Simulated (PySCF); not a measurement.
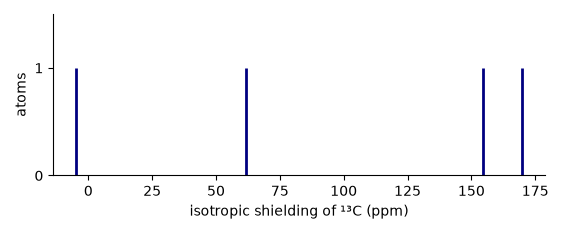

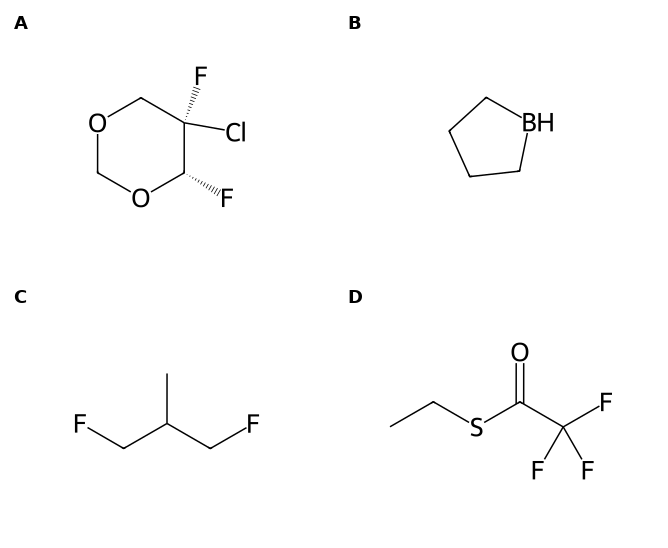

The sticks are computed shieldings of one of the molecules, for one fixed geometry (GFN2-xTB) with near-equal lines merged to their mean. Low shielding means a high chemical shift. Method: GIAO PBE0/pcSseg-1 NMR shielding, non-relativistic, gas phase (PySCF 2.14.0).

Match the spectrum to a structure.

D, `CCSC(=O)C(F)(F)F`. Its 4 C atoms give lines at −5.0, 61.7, 154.7, 170.0 ppm.

The geometry is semi-empirical. Around B such bond lengths and angles can be off by a tenth of an ångström or more and by several degrees, and values that hang on the shape move with them.

Timing: 4 timed runs behind this (PBE0/pcSseg-1 NMR shielding; inputs of 14 atoms) took 11 to 43 s of wall time each, on one thread (processor not recorded).
